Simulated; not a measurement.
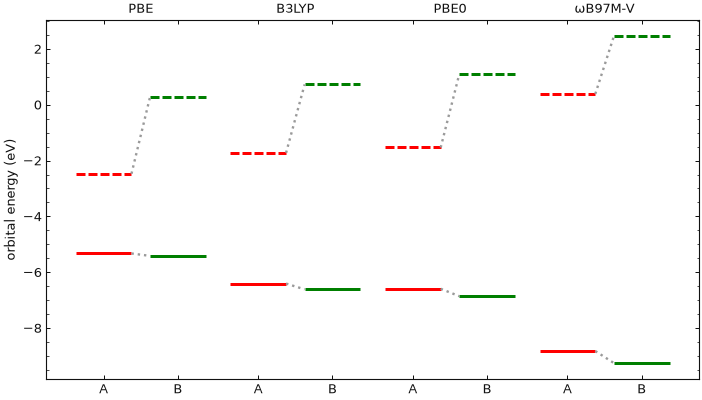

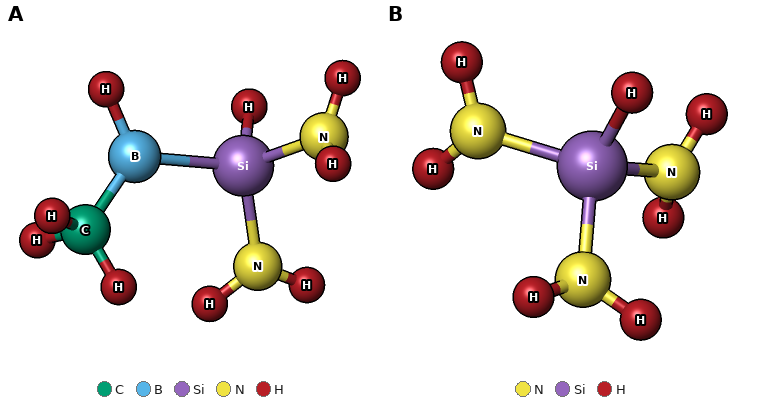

One change: A, CH₉BN₂Si (SMILES CB[SiH](N)N), becomes B, SiN₃H₇ (SMILES N[SiH](N)N). CH₄B (bound through B) on Si is replaced by NH₂. HOMO (solid) and LUMO (dashed) computed in def2-TZVPP at PBE0-D4/def2-TZVP geometries, both minima by their frequencies, gas phase. Empty levels above zero depend strongly on the basis.

Question: What does the change do to HOMO and LUMO?

Answer: PBE: the HOMO falls by 0.09 eV, the LUMO rises by 2.75 eV, and the separation goes from 2.86 to 5.69 eV. B3LYP: the HOMO falls by 0.21 eV, the LUMO rises by 2.45 eV, and the separation goes from 4.68 to 7.34 eV. PBE0: the HOMO falls by 0.26 eV, the LUMO rises by 2.62 eV, and the separation goes from 5.06 to 7.95 eV. ωB97M-V: the HOMO falls by 0.43 eV, the LUMO rises by 2.07 eV, and the separation goes from 9.21 to 11.71 eV.

Question: Do the functionals agree on the effect?

Answer: They agree on the direction for both levels; the HOMO shift lies between −0.43 and −0.09 eV and the LUMO shift between 2.07 and 2.75 eV, while the separations themselves differ by up to 6.4 eV between functionals.

Note: one conformer of each flexible molecule.
